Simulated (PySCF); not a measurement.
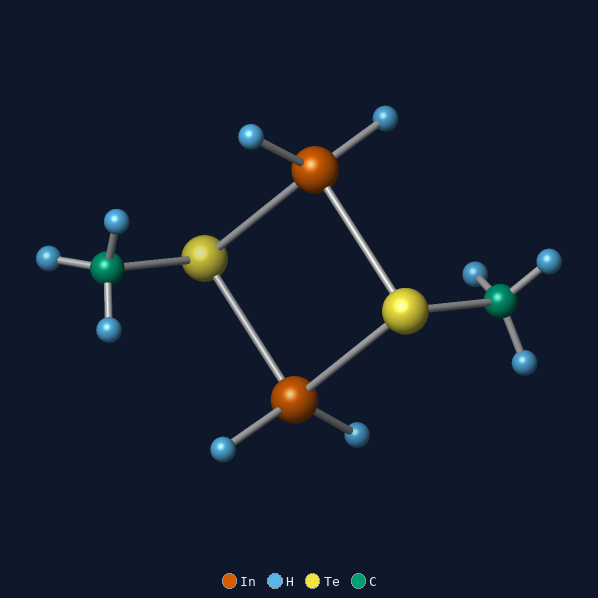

Simulated data, not a measurement (program: PySCF).

The picture shows a molecular structure as a ball-and-stick model. Every bond is drawn as one stick, whatever its order.

### Which formula does it have?

C2H10In2Te2, 16 atoms: 2 carbon, 10 hydrogen, 2 indium and 2 tellurium.

### How many bonds of each kind are drawn?

6 C–H, 4 In–H, 4 In–Te, 2 C–Te. Sticks follow a distance rule.

A run of the PBE0-D3(BJ)/def2-SVP geometry optimisation behind this took 3.4 min (wall time) on one thread of Intel Xeon 6975P-C. Shared host.
